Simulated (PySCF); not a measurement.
## PO₃ (charge −1): geometry relaxation (part 1 of 2)

PO₃ (metaphosphate (po31-) (8ci,9ci)), charge −1, SMILES O=P(=O)[O-], computed with MP2/def2-SVP, RHF (PySCF 2.14.0).

The atoms were displaced at random from an optimised geometry. Figures and captions count atoms from 1; the log counts them from 0 in places.

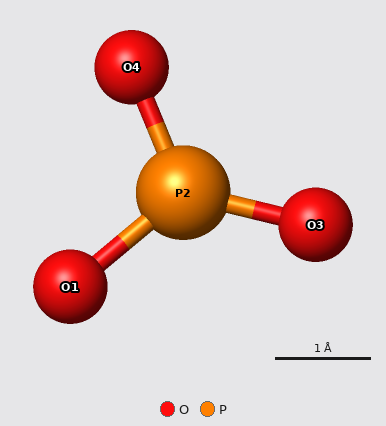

Fig. 1: The structure as given in the input (ball-and-stick view, seen at a tilt; atoms are numbered from 1 in the order of the input). Bond lengths as drawn: O–P 1.43 to 1.57 Å.

## Key numbers

| quantity | value |
| --- | --- |
| outcome | converged |
| total energy | −565.783022 hartree |
| SCF energy | −565.115825 hartree |
| correlation energy | −0.667197 hartree |
| basis functions | 60 |
| HOMO of the SCF reference | −6.12 eV |
| LUMO of the SCF reference | 9.55 eV |
| hardware | 1 thread of Arm Neoverse V1, 24 GiB of memory available, shared host |
| wall time | 26 s |
| peak memory | 0.29 GiB |

Also noted for this run: dipole of an ion depends on the origin.

## Input file (calc.py)
```python
from pyscf import gto, mp
from pyscf.geomopt.geometric_solver import kernel as optimise

mol = gto.M(
    atom='''
O      0.615239    -0.452788    -1.187830
P     -0.118893     0.041078     0.103829
O     -1.160670     1.030493     0.137976
O      0.565047    -0.504818     1.237301
''',
    basis='def2-svp',
    max_memory=1860,
    charge=-1,
    verbose=3,
    spin=0,
)

calc0 = mol.RHF()
calc0.kernel()
pt = mp.MP2(calc0, frozen=8).run()
converged, mol_eq = optimise(pt, maxsteps=100, convergence_set='GAU_TIGHT')
print('converged:', converged)
print(mol_eq.tostring())

calc0.reset(mol_eq)
mol = mol_eq
calc0.kernel()
pt = mp.MP2(calc0, frozen=8).run()
e_final = pt.e_tot
print('E(%s) = %.9f' % ('MP2', e_final))
```

Command:
```bash
OMP_NUM_THREADS=1 python calc.py
```

## Output
```
converged SCF energy = -565.098118740422
E(RMP2) = -565.757244484662  E_corr = -0.659125744239046
E(SCS-RMP2) = -565.729486314565  E_corr = -0.631367574142716

#|     Arguments passed to driver run_optimizer():      |#
convergence_set           GAU_TIGHT
customengine              <pyscf.geomopt.geometric_solver.PySCFEngine object>
maxiter                   100
----------------------------------------------------------
Custom engine selected.
Bonds will be generated from interatomic distances less than 1.20 times sum of covalent radii
12 internal coordinates being used (instead of 12 Cartesians)
Internal coordinate system (atoms numbered from 1):
Distance 1-2
Distance 2-3
Distance 2-4
Angle 1-2-4
Angle 3-2-4
Out-of-Plane 2-1-3-4
Translation-X 1-4
Translation-Y 1-4
Translation-Z 1-4
Rotation-A 1-4
Rotation-B 1-4
Rotation-C 1-4
<class 'geometric.internal.Distance'> : 3
<class 'geometric.internal.Angle'> : 2
<class 'geometric.internal.OutOfPlane'> : 1
<class 'geometric.internal.TranslationX'> : 1
<class 'geometric.internal.TranslationY'> : 1
<class 'geometric.internal.TranslationZ'> : 1
<class 'geometric.internal.RotationA'> : 1
<class 'geometric.internal.RotationB'> : 1
<class 'geometric.internal.RotationC'> : 1
> ===== Optimization Info: ====
> Job type: Energy minimization
> Maximum number of optimization cycles: 100
> Initial / maximum trust radius (Angstrom): 0.100 / 0.300
> Convergence Criteria:
> Will converge when all 5 criteria are reached:
>  |Delta-E| < 1.00e-06
>  RMS-Grad  < 1.00e-05
>  Max-Grad  < 1.50e-05
>  RMS-Disp  < 4.00e-05
>  Max-Disp  < 6.00e-05
> === End Optimization Info ===

Geometry optimization cycle 1
Cartesian coordinates (Angstrom)
 Atom        New coordinates             dX        dY        dZ
   O   0.615239  -0.452788  -1.187830    0.000000  0.000000  0.000000
   P  -0.118893   0.041078   0.103829    0.000000  0.000000  0.000000
   O  -1.160670   1.030493   0.137976    0.000000  0.000000  0.000000
   O   0.565047  -0.504818   1.237301   -0.000000  0.000000  0.000000

WARN: Mole.unit (angstrom) is changed to Bohr

converged SCF energy = -565.098118740427
E(RMP2_Scanner) = -565.757244500608  E_corr = -0.659125760180625
E(SCS-RMP2_Scanner) = -565.729486328977  E_corr = -0.631367588549676
--------------- RMP2_Scanner gradients ---------------
         x                y                z
0 O     0.0430745271    -0.0241083082    -0.0163237704
1 P    -0.0843770093     0.0471565567     0.1254943718
2 O     0.0702387393    -0.0564870626    -0.0003548529
3 O    -0.0289362570     0.0334388141    -0.1088157484
----------------------------------------------
cycle 1: E = -565.757244501  dE = -565.757  norm(grad) = 0.222971
Step    0 : Gradient = 1.115e-01/1.584e-01 (rms/max) Energy = -565.7572445006
Hessian Eigenvalues: 4.50000e-02 5.00000e-02 5.00000e-02 ... 5.84803e-01 1.01912e+00 1.04463e+00

Geometry optimization cycle 2
Cartesian coordinates (Angstrom)
 Atom        New coordinates             dX        dY        dZ
   O   0.529200  -0.394364  -1.241137   -0.086039  0.058424 -0.053307
   P  -0.042558   0.034051   0.122117    0.076335 -0.007027  0.018288
   O  -1.151160   1.004963   0.064464    0.009510 -0.025530 -0.073512
   O   0.565241  -0.530685   1.345832    0.000194 -0.025867  0.108531
converged SCF energy = -565.113522060573
E(RMP2_Scanner) = -565.777746610261  E_corr = -0.664224549687553
E(SCS-RMP2_Scanner) = -565.749690686313  E_corr = -0.636168625739821
--------------- RMP2_Scanner gradients ---------------
         x                y                z
0 O     0.0063406977    -0.0031906540    -0.0245484649
1 P    -0.0321641931     0.0218317948     0.0734166697
2 O     0.0315191127    -0.0257846599    -0.0153268121
3 O    -0.0056956173     0.0071435190    -0.0335413927
----------------------------------------------
cycle 2: E = -565.77774661  dE = -0.0205021  norm(grad) = 0.103227
Step    1 : Displace = 9.806e-02/1.169e-01 (rms/max) Trust = 1.000e-01 (=) Grad = 5.161e-02/8.307e-02 (rms/max) E (change) = -565.7777466103 (-2.050e-02) Quality = 0.819
Hessian Eigenvalues: 4.82153e-02 5.00000e-02 5.00000e-02 ... 5.81117e-01 8.25471e-01 1.04733e+00

Geometry optimization cycle 3
Cartesian coordinates (Angstrom)
 Atom        New coordinates             dX        dY        dZ
   O   0.575073  -0.457161  -1.254621    0.045873 -0.062796 -0.013484
   P   0.001074   0.067605   0.027796    0.043632  0.033554 -0.094321
   O  -1.185040   1.004797   0.172994   -0.033880 -0.000167  0.108530
   O   0.509616  -0.501276   1.345107   -0.055625  0.029409 -0.000725
converged SCF energy = -565.109359837684
E(RMP2_Scanner) = -565.778579201641  E_corr = -0.669219363957514
E(SCS-RMP2_Scanner) = -565.750263695989  E_corr = -0.640903858305819
--------------- RMP2_Scanner gradients ---------------
         x                y                z
0 O     0.0012236991    -0.0089216553     0.0116711693
1 P     0.0156040145     0.0129449310    -0.0428768660
2 O    -0.0105760886    -0.0001000122     0.0200093755
3 O    -0.0062516250    -0.0039232635     0.0111963213
----------------------------------------------
cycle 3: E = -565.778579202  dE = -0.000832591  norm(grad) = 0.0562038
Step    2 : Displace = 9.356e-02/1.148e-01 (rms/max) Trust = 1.414e-01 (+) Grad = 2.810e-02/4.743e-02 (rms/max) E (change) = -565.7785792016 (-8.326e-04) Quality = 0.091
Hessian Eigenvalues: 5.00000e-02 5.00000e-02 5.00000e-02 ... 7.02156e-01 8.32422e-01 1.05458e+00

Geometry optimization cycle 4
Cartesian coordinates (Angstrom)
 Atom        New coordinates             dX        dY        dZ
   O   0.553635  -0.418166  -1.253772   -0.021438  0.038995  0.000849
   P  -0.026531   0.024578   0.061236   -0.027605 -0.043027  0.033439
   O  -1.167243   1.016529   0.122845    0.017796  0.011733 -0.050150
   O   0.540862  -0.508977   1.360968    0.031246 -0.007701  0.015861
converged SCF energy = -565.114862174136
E(RMP2_Scanner) = -565.782788613118  E_corr = -0.667926438982328
E(SCS-RMP2_Scanner) = -565.754529991032  E_corr = -0.639667816896685
--------------- RMP2_Scanner gradients ---------------
         x                y                z
0 O     0.0002145806     0.0004315012     0.0039885040
1 P     0.0017991233    -0.0033882895    -0.0152503628
2 O    -0.0033917425     0.0035845032     0.0043345169
3 O     0.0013780386    -0.0006277148     0.0069273419
----------------------------------------------
cycle 4: E = -565.782788613  dE = -0.00420941  norm(grad) = 0.0188906
Step    3 : Displace = 4.989e-02/6.109e-02 (rms/max) Trust = 4.678e-02 (-) Grad = 9.445e-03/1.573e-02 (rms/max) E (change) = -565.7827886131 (-4.209e-03) Quality = 0.991
Hessian Eigenvalues: 5.00000e-02 5.00000e-02 5.00000e-02 ... 6.11258e-01 8.19743e-01 1.05327e+00

Geometry optimization cycle 5
Cartesian coordinates (Angstrom)
 Atom        New coordinates             dX        dY        dZ
   O   0.524849  -0.412637  -1.245670   -0.028786  0.005528  0.008102
   P   0.003765   0.065884   0.094087    0.030296  0.041305  0.032851
   O  -1.172662   0.996425   0.086058   -0.005419 -0.020104 -0.036787
   O   0.544771  -0.535706   1.356802    0.003909 -0.026730 -0.004166
converged SCF energy = -565.114620320345
E(RMP2_Scanner) = -565.781174370614  E_corr = -0.666554050268396
E(SCS-RMP2_Scanner) = -565.753002735285  E_corr = -0.638382414939331
--------------- RMP2_Scanner gradients ---------------
         x                y                z
0 O    -0.0052723165    -0.0043292844    -0.0057484857
1 P     0.0062211956     0.0191597748     0.0235955438
2 O     0.0037603900    -0.0111413914    -0.0079991404
3 O    -0.0047092692    -0.0036890990    -0.0098479178
----------------------------------------------
cycle 5: E = -565.781174371  dE = 0.00161424  norm(grad) = 0.0371101
Step    4 : Displace = 4.226e-02/6.084e-02 (rms/max) Trust = 6.616e-02 (+) Grad = 1.856e-02/3.102e-02 (rms/max) E (change) = -565.7811743706 (+1.614e-03) Quality = -2.386
Rejecting step - quality is lower than -1.0
Hessian Eigenvalues: 5.00000e-02 5.00000e-02 5.00000e-02 ... 6.11258e-01 8.19743e-01 1.05327e+00

Geometry optimization cycle 6
Cartesian coordinates (Angstrom)
 Atom        New coordinates             dX        dY        dZ
   O   0.538374  -0.412678  -1.250699    0.013525 -0.000041 -0.005029
   P  -0.014015   0.041132   0.080121   -0.017780 -0.024752 -0.013966
   O  -1.167894   1.007208   0.101811    0.004769  0.010783  0.015753
   O   0.544258  -0.521697   1.360043   -0.000513  0.014010  0.003241
converged SCF energy = -565.115862351862
E(RMP2_Scanner) = -565.78279422251  E_corr = -0.666931870648108
E(SCS-RMP2_Scanner) = -565.754589708766  E_corr = -0.63872735690403
--------------- RMP2_Scanner gradients ---------------
         x                y                z
0 O    -0.0018972162    -0.0013781197    -0.0025890629
1 P     0.0023290365     0.0068020301     0.0080398515
2 O     0.0012803053    -0.0040011740    -0.0028234788
3 O    -0.0017121256    -0.0014227364    -0.0026273098
----------------------------------------------
cycle 6: E = -565.782794223  dE = -0.00161985  norm(grad) = 0.0128846
Step    5 : Displace = 2.098e-02/2.805e-02 (rms/max) Trust = 2.113e-02 (x) Grad = 6.442e-03/1.079e-02 (rms/max) E (change) = -565.7827942225 (-5.609e-06) Quality = 0.010
Hessian Eigenvalues: 5.00000e-02 5.00000e-02 5.00000e-02 ... 6.60005e-01 8.31546e-01 1.06091e+00

Geometry optimization cycle 7
Cartesian coordinates (Angstrom)
 Atom        New coordinates             dX        dY        dZ
   O   0.545459  -0.412532  -1.251141    0.007084  0.000146 -0.000441
   P  -0.024802   0.028833   0.074619   -0.010786 -0.012299 -0.005503
   O  -1.165645   1.013284   0.108282    0.002249  0.006076  0.006472
   O   0.545711  -0.515619   1.359516    0.001453  0.006077 -0.000528
converged SCF energy = -565.115858021397
E(RMP2_Scanner) = -565.783016086276  E_corr = -0.667158064879132
E(SCS-RMP2_Scanner) = -565.754797766981  E_corr = -0.63893974558448
--------------- RMP2_Scanner gradients ---------------
         x                y                z
0 O     0.0000801336    -0.0000885878    -0.0010203407
1 P    -0.0007999846     0.0007799107     0.0022490276
2 O     0.0007259603    -0.0006588187    -0.0006971785
3 O    -0.0000061093    -0.0000325042    -0.0005315083
----------------------------------------------
cycle 7: E = -565.783016086  dE = -0.000221864  norm(grad) = 0.00301537
Step    6 : Displace = 1.084e-02/1.726e-02 (rms/max) Trust = 1.049e-02 (-) Grad = 1.508e-03/2.511e-03 (rms/max) E (change) = -565.7830160863 (-2.219e-04) Quality = 0.881
Hessian Eigenvalues: 5.00000e-02 5.00000e-02 5.00000e-02 ... 6.20354e-01 8.19372e-01 1.04979e+00

Geometry optimization cycle 8
Cartesian coordinates (Angstrom)
 Atom        New coordinates             dX        dY        dZ
   O   0.547076  -0.414302  -1.250908    0.001617 -0.001769  0.000233
   P  -0.024323   0.029425   0.071996    0.000479  0.000592 -0.002623
   O  -1.166695   1.013730   0.111246   -0.001050  0.000447  0.002964
   O   0.544664  -0.514888   1.358942   -0.001046  0.000731 -0.000574
converged SCF energy = -565.115774144703
E(RMP2_Scanner) = -565.783019608736  E_corr = -0.667245464032533
E(SCS-RMP2_Scanner) = -565.754796680519  E_corr = -0.639022535816254
--------------- RMP2_Scanner gradients ---------------
         x                y                z
0 O    -0.0000367818    -0.0001661608     0.0004051978
1 P     0.0003069509     0.0003292409    -0.0011869568
2 O    -0.0003611491     0.0001174218     0.0003066434
3 O     0.0000909800    -0.0002805019     0.0004751155
----------------------------------------------
cycle 8: E = -565.783019609  dE = -3.52246e-06  norm(grad) = 0.00153479
Step    7 : Displace = 2.515e-03/3.188e-03 (rms/max) Trust = 1.483e-02 (+) Grad = 7.674e-04/1.269e-03 (rms/max) E (change) = -565.7830196087 (-3.522e-06) Quality = 0.433
Hessian Eigenvalues: 5.00000e-02 5.00000e-02 5.00000e-02 ... 7.14849e-01 8.38213e-01 1.04199e+00
```
